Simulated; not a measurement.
**Geometry relaxation of CH5AlClN**

System: CH5AlClN, SMILES N[CH2][AlH][Cl].
Method: RKS BHLYP-D4/def2-SVPD.

It belongs to a series of runs on one base structure; here: end point B relaxed. Figures and captions count atoms from 1; the log counts them from 0 in places.

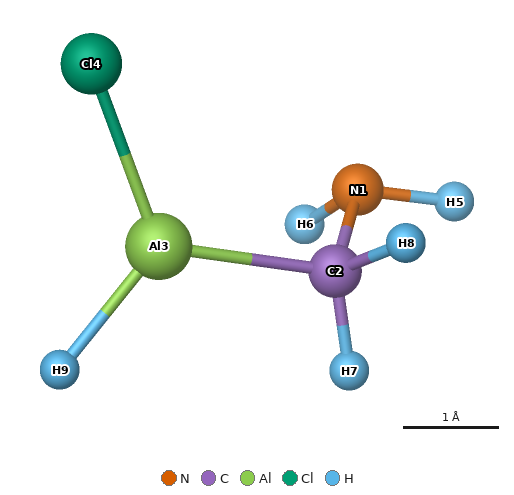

**Figure 1.** The starting structure (ball-and-stick view, seen at a tilt; atoms are numbered from 1 in the order of the input). Sticks mark near contacts. Bond lengths as drawn: Al–C 1.99 Å, Al–Cl 2.13 Å, Al–H 1.67 Å, C–H 1.09 to 1.15 Å, C–N 1.41 Å and H–N 1.08 to 1.10 Å.

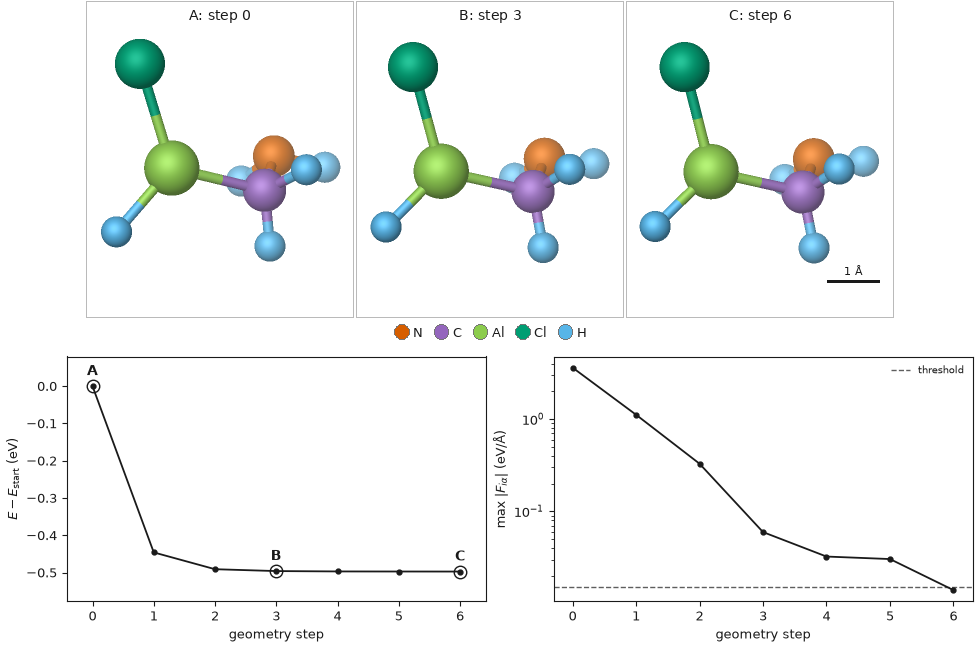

**Figure 2.** Frames of the relaxation (ball-and-stick view, seen at a tilt) above the curves, on which the letters mark them (the first geometry is step 0 here and step 1 in the log).

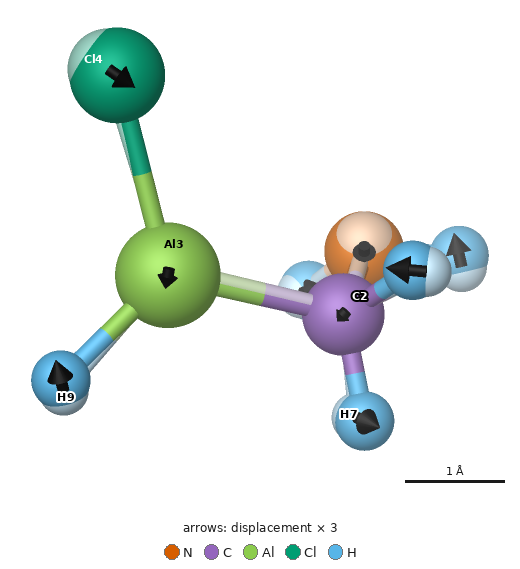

**Figure 3.** Start (faint) and end (solid) with the displacements as black arrows, magnified 3 times (ball-and-stick view, seen at a tilt). The two geometries are laid on each other by the best rigid fit. The atom that moves furthest after the best rigid fit is H8 (0.14 Å). By element the largest moves are H 0.14 Å, Cl 0.11 Å, N 0.09 Å, Al 0.07 Å, C 0.05 Å. Among the contacts that change: Al3–H9 1.665 → 1.567 Å, N1–H6 1.101 → 1.006 Å, N1–H5 1.078 → 1.007 Å, C2–H8 1.150 → 1.097 Å. Among the angles that change: H5–N1–H6 101.1° → 107.4°, C2–Al3–H9 119.4° → 125.6°, Al3–C2–H8 109.3° → 104.8°. Over 6 geometry steps the energy falls by 0.497 eV. Largest force component: 3.6 eV/Å at the start, 0.014 eV/Å at the end. (Atoms are counted from 1 in the order of the input.)

The input and output of the run follow.

## Input file
```yaml
crystal:
  periodic: [false, false, false]
  atoms:
    - { symbol: "N", position_ang: [0.074, 1.3351, -0.4528] }
    - { symbol: C, position_ang: [0.291, -0.05, -0.5855] }
    - { symbol: Al, position_ang: [-0.0269, -0.95, 1.1587] }
    - { symbol: Cl, position_ang: [1.01483, -0.35587, 2.92234] }
    - { symbol: H, position_ang: [0.2767, 1.8198, -1.3942] }
    - { symbol: H, position_ang: [-1.006, 1.5233, -0.3458] }
    - { symbol: H, position_ang: [-0.3446, -0.501, -1.3453] }
    - { symbol: H, position_ang: [1.3917, -0.1875, -0.8892] }
    - { symbol: H, position_ang: [-1.17202, -2.15488, 1.26055] }
basis:
  gaussian: { orbitals: def2-SVPD }
hamiltonian:
  xc: { name: BHLYP }
  dispersion: d4
relax:
  f_tol: 0.015
  max_steps: 40
```

Run as:
```bash
dft run input.yaml --threads 2 --pin off --max-ram 3072MiB --backend cpu --events-out ev --progress --plain --runs-dir out
```

## The program's output
```
The last accepted step is kept in [file] (removed where the run ends without a failure and the disk answers)
Engine: dft, aarch64-unknown-linux-gnu
Functional definition: BHLYP
  parameter a = 0.5
  exchange = (1 - a)*b88_x + a*exact_x
  correlation = lyp_c
1356 factors; integrals over basis functions are off by at most 4.3e-4 eV
mean field evaluation 1: about -21715.5567 eV, gradient 4.3e1 eV
mean field evaluation 2: about -21714.8019 eV, gradient 4.7e1 eV
mean field evaluation 4: about -21719.9948 eV, gradient 1.6e0 eV
mean field evaluation 8: about -21720.0255 eV, gradient 8.7e-2 eV
mean field evaluation 16: about -21720.0255 eV, gradient 5.8e-5 eV
mean field -21720.02552957 eV, -798.1962158498 hartree, gradient 5.8e-5 eV, S^2 0.000000; 0 other end points of the search recorded, 0 dependent functions left out
the calculation of the forces begins
reference -21720.02572382 eV, -798.1962229883 hartree; 24, 24 occupied and 107, 107 virtual orbitals, 1356 factors
relax step   1: F+E_penalty+E_count = -21720.23617826 eV  Δ(F+E_penalty+E_count) = +0.000e0 eV  max|allowed force component| = 3.614e0 eV/Å  Δτ_max = 0.0000 Å  (26 SCF iters, accepted)
these checks for a lower state are left out or cut short: starts, cluster_reference, orbital_swaps, neighbouring_geometries, increment
1356 factors; integrals over basis functions are off by at most 3.4e-4 eV
mean field -21720.47071468 eV, -798.2125761006 hartree, gradient 8.2e-6 eV, S^2 0.000000; 0 other end points of the search recorded, 0 dependent functions left out
the calculation of the forces begins
reference -21720.47090702 eV, -798.2125831691 hartree; 24, 24 occupied and 107, 107 virtual orbitals, 1356 factors
relax step   2: F+E_penalty+E_count = -21720.68196306 eV  Δ(F+E_penalty+E_count) = -4.458e-1 eV  max|allowed force component| = 1.115e0 eV/Å  Δτ_max = 0.1230 Å  (30 SCF iters, accepted)
these checks for a lower state are left out or cut short: starts, cluster_reference, orbital_swaps, neighbouring_geometries, increment
1356 factors; integrals over basis functions are off by at most 2.9e-4 eV
mean field -21720.51493239 eV, -798.2142010715 hartree, gradient 1.9e-5 eV, S^2 0.000000; 0 other end points of the search recorded, 0 dependent functions left out
the calculation of the forces begins
reference -21720.51512474 eV, -798.2142081404 hartree; 24, 24 occupied and 107, 107 virtual orbitals, 1356 factors
relax step   3: F+E_penalty+E_count = -21720.72700941 eV  Δ(F+E_penalty+E_count) = -4.505e-2 eV  max|allowed force component| = 3.284e-1 eV/Å  Δτ_max = 0.0404 Å  (29 SCF iters, accepted)
these checks for a lower state are left out or cut short: starts, cluster_reference, orbital_swaps, neighbouring_geometries, increment
1356 factors; integrals over basis functions are off by at most 3.0e-4 eV
mean field evaluation 32: about -21720.4965 eV, gradient 4.5e-3 eV
mean field -21720.51979650 eV, -798.2143798242 hartree, gradient 1.7e-5 eV, S^2 0.000000; 0 other end points of the search recorded, 0 dependent functions left out
the calculation of the forces begins
reference -21720.51998896 eV, -798.2143868972 hartree; 24, 24 occupied and 107, 107 virtual orbitals, 1356 factors
relax step   4: F+E_penalty+E_count = -21720.73200499 eV  Δ(F+E_penalty+E_count) = -4.996e-3 eV  max|allowed force component| = 5.956e-2 eV/Å  Δτ_max = 0.0189 Å  (30 SCF iters, accepted)
these checks for a lower state are left out or cut short: starts, cluster_reference, orbital_swaps, neighbouring_geometries, increment
1356 factors; integrals over basis functions are off by at most 3.0e-4 eV
mean field -21720.52047649 eV, -798.2144048135 hartree, gradient 1.6e-5 eV, S^2 0.000000; 0 other end points of the search recorded, 0 dependent functions left out
the calculation of the forces begins
reference -21720.52066901 eV, -798.2144118885 hartree; 24, 24 occupied and 107, 107 virtual orbitals, 1356 factors
relax step   5: F+E_penalty+E_count = -21720.73298505 eV  Δ(F+E_penalty+E_count) = -9.801e-4 eV  max|allowed force component| = 3.234e-2 eV/Å  Δτ_max = 0.0187 Å  (30 SCF iters, accepted)
these checks for a lower state are left out or cut short: starts, cluster_reference, orbital_swaps, neighbouring_geometries, increment
1356 factors; integrals over basis functions are off by at most 3.0e-4 eV
mean field -21720.52040694 eV, -798.2144022574 hartree, gradient 1.6e-5 eV, S^2 0.000000; 0 other end points of the search recorded, 0 dependent functions left out
the calculation of the forces begins
reference -21720.52059954 eV, -798.2144093353 hartree; 24, 24 occupied and 107, 107 virtual orbitals, 1356 factors
relax step   6: F+E_penalty+E_count = -21720.73317084 eV  Δ(F+E_penalty+E_count) = -1.858e-4 eV  max|allowed force component| = 3.037e-2 eV/Å  Δτ_max = 0.0244 Å  (30 SCF iters, accepted)
these checks for a lower state are left out or cut short: starts, cluster_reference, orbital_swaps, neighbouring_geometries, increment
1356 factors; integrals over basis functions are off by at most 3.0e-4 eV
mean field -21720.52043867 eV, -798.2144034238 hartree, gradient 7.4e-6 eV, S^2 0.000000; 0 other end points of the search recorded, 0 dependent functions left out
the calculation of the forces begins
reference -21720.52063125 eV, -798.2144105007 hartree; 24, 24 occupied and 107, 107 virtual orbitals, 1356 factors
relax step   7: F+E_penalty+E_count = -21720.73331036 eV  Δ(F+E_penalty+E_count) = -1.395e-4 eV  max|allowed force component| = 1.399e-2 eV/Å  Δτ_max = 0.0070 Å  (25 SCF iters, accepted)
1356 factors; integrals over basis functions are off by at most 3.0e-4 eV
mean field evaluation 64: about -21720.4972 eV, gradient 2.5e-1 eV
mean field -21720.52043867 eV, -798.2144034238 hartree, gradient 7.4e-6 eV, S^2 0.000000; 1 other end points of the search recorded, 0 dependent functions left out
the calculation of the forces begins
reference -21720.52063125 eV, -798.2144105007 hartree; 24, 24 occupied and 107, 107 virtual orbitals, 1356 factors
Total energy: -21720.73350294 eV, -798.2222333910 hartree
Atom 0 at    -0.002378     1.365607    -0.495908 Å, force     0.006802     0.004648    -0.003467 eV/Å
Atom 1 at     0.245823    -0.069502    -0.583916 Å, force    -0.000547    -0.013994     0.005655 eV/Å
Atom 2 at    -0.085626    -0.975902     1.123645 Å, force     0.001532     0.002237    -0.008152 eV/Å
Atom 3 at     1.034617    -0.371134     2.814223 Å, force     0.000870     0.000243     0.002056 eV/Å
Atom 4 at     0.333283     1.867271    -1.302074 Å, force    -0.002374     0.001955     0.002202 eV/Å
Atom 5 at    -0.976493     1.591539    -0.385800 Å, force    -0.001862    -0.003758    -0.000476 eV/Å
Atom 6 at    -0.271984    -0.564238    -1.419129 Å, force    -0.000243     0.003612    -0.001483 eV/Å
Atom 7 at     1.316633    -0.212783    -0.773498 Å, force     0.000355     0.006437    -0.001220 eV/Å
Atom 8 at    -1.095164    -2.151909     1.351247 Å, force    -0.004534    -0.001378     0.004885 eV/Å
Dipole moment:    -0.260621    -0.054734    -0.594903 e Å
```

## Trajectory as extended XYZ (Å, eV, eV/Å), 7 frames, from step=1 to step=7
```
9
Properties=species:S:1:pos:R:3:forces:R:3 step=1 energy=-21720.23618
N     0.0740    1.3351   -0.4528   -3.1843   3.6137  -2.0150
C     0.2910   -0.0500   -0.5855    1.8595  -1.7744   0.2373
Al   -0.0269   -0.9500    1.1587   -0.5885  -0.7273  -0.1225
Cl    1.0148   -0.3559    2.9223   -0.1746  -0.1214  -0.2893
H     0.2767    1.8198   -1.3942   -0.3395  -0.8777   2.2237
H    -1.0060    1.5233   -0.3458    3.0588  -0.3447  -0.1196
H    -0.3446   -0.5010   -1.3453    0.0845  -0.4585  -0.3596
H     1.3917   -0.1875   -0.8892   -1.5429  -0.1237   0.3548
H    -1.1720   -2.1549    1.2606    0.8270   0.8139   0.0902
9
Properties=species:S:1:pos:R:3:forces:R:3 step=2 energy=-21720.68196
N     0.0306    1.3741   -0.4864   -1.0884   1.1147  -0.9008
C     0.2707   -0.0495   -0.5854    0.4614  -0.7118   0.0940
Al   -0.0532   -0.9866    1.1225   -0.0694   0.1460  -0.0277
Cl    0.9890   -0.4078    2.8694    0.0763   0.0280  -0.0089
H     0.2813    1.8636   -1.3581   -0.0285  -0.4389   0.7978
H    -0.9752    1.5884   -0.3764    1.0629  -0.2818   0.0752
H    -0.2908   -0.5565   -1.3853    0.0218   0.0614  -0.0630
H     1.3430   -0.2147   -0.8267   -0.4542   0.1215   0.1170
H    -1.0968   -2.1320    1.3551    0.0180  -0.0391  -0.0835
9
Properties=species:S:1:pos:R:3:forces:R:3 step=3 energy=-21720.72701
N     0.0170    1.3739   -0.4986    0.1167  -0.0660  -0.0360
C     0.2589   -0.0615   -0.5777   -0.0571  -0.1334   0.0030
Al   -0.0777   -0.9682    1.1328    0.0697   0.0419  -0.0726
Cl    1.0150   -0.3841    2.8496   -0.0155   0.0006  -0.0257
H     0.2833    1.8506   -1.3407    0.1862   0.0888  -0.1527
H    -0.9496    1.5912   -0.3624   -0.3284   0.0496   0.1570
H    -0.2780   -0.5651   -1.3990   -0.0031   0.0520   0.0540
H     1.3210   -0.2153   -0.7954    0.0697   0.0129   0.0352
H    -1.0912   -2.1426    1.3202   -0.0382  -0.0464   0.0380
9
Properties=species:S:1:pos:R:3:forces:R:3 step=4 energy=-21720.73201
N     0.0118    1.3734   -0.5023   -0.0424   0.0106  -0.0563
C     0.2547   -0.0638   -0.5783   -0.0460  -0.0185  -0.0082
Al   -0.0780   -0.9739    1.1280    0.0001   0.0123  -0.0175
Cl    1.0180   -0.3814    2.8385    0.0012   0.0031  -0.0075
H     0.3009    1.8571   -1.3375    0.0596  -0.0110   0.0099
H    -0.9595    1.5975   -0.3650   -0.0165  -0.0101   0.0491
H    -0.2782   -0.5649   -1.4015    0.0074   0.0169   0.0129
H     1.3204   -0.2142   -0.7847    0.0356   0.0049   0.0068
H    -1.0913   -2.1509    1.3316    0.0010  -0.0081   0.0107
9
Properties=species:S:1:pos:R:3:forces:R:3 step=5 energy=-21720.73298
N     0.0066    1.3708   -0.5026   -0.0216  -0.0026  -0.0235
C     0.2494   -0.0665   -0.5807   -0.0127   0.0298  -0.0072
Al   -0.0826   -0.9750    1.1248   -0.0077  -0.0116   0.0056
Cl    1.0215   -0.3749    2.8272    0.0032   0.0054   0.0006
H     0.3162    1.8604   -1.3274   -0.0033  -0.0146   0.0323
H    -0.9644    1.5993   -0.3668    0.0287  -0.0065  -0.0027
H    -0.2771   -0.5646   -1.4087    0.0068   0.0002  -0.0042
H     1.3184   -0.2137   -0.7774    0.0017  -0.0054  -0.0021
H    -1.0893   -2.1567    1.3403    0.0049   0.0053   0.0011
9
Properties=species:S:1:pos:R:3:forces:R:3 step=6 energy=-21720.73317
N     0.0005    1.3672   -0.4978   -0.0037   0.0030   0.0079
C     0.2456   -0.0684   -0.5820    0.0046  -0.0121  -0.0171
Al   -0.0857   -0.9773    1.1240    0.0160   0.0125   0.0257
Cl    1.0326   -0.3682    2.8177   -0.0250  -0.0164  -0.0304
H     0.3304    1.8657   -1.3083    0.0000  -0.0022   0.0014
H    -0.9726    1.5943   -0.3811   -0.0010   0.0023  -0.0003
H    -0.2738   -0.5637   -1.4161   -0.0044   0.0016   0.0006
H     1.3156   -0.2138   -0.7744    0.0046   0.0022   0.0052
H    -1.0939   -2.1568    1.3468    0.0090   0.0092   0.0069
9
Properties=species:S:1:pos:R:3:forces:R:3 step=7 energy=-21720.73331
N    -0.0024    1.3656   -0.4959    0.0068   0.0046  -0.0035
C     0.2458   -0.0695   -0.5839   -0.0005  -0.0140   0.0057
Al   -0.0856   -0.9759    1.1236    0.0015   0.0022  -0.0082
Cl    1.0346   -0.3711    2.8142    0.0009   0.0002   0.0021
H     0.3333    1.8673   -1.3021   -0.0024   0.0020   0.0022
H    -0.9765    1.5915   -0.3858   -0.0019  -0.0038  -0.0005
H    -0.2720   -0.5642   -1.4191   -0.0002   0.0036  -0.0015
H     1.3166   -0.2128   -0.7735    0.0004   0.0064  -0.0012
H    -1.0952   -2.1519    1.3512   -0.0045  -0.0014   0.0049
```

## Summary

```csv
quantity,value
outcome,converged
total energy,−21720.7335 eV
mean-field energy,−21720.5206 eV
largest force (length of the vector) at the end,0.015 eV/Å
hardware,"2 threads of Arm Neoverse N1, 16 GiB of memory available, shared host"
wall time,52 s (CPU time 1.7 min)
peak memory,0.31 GiB
```
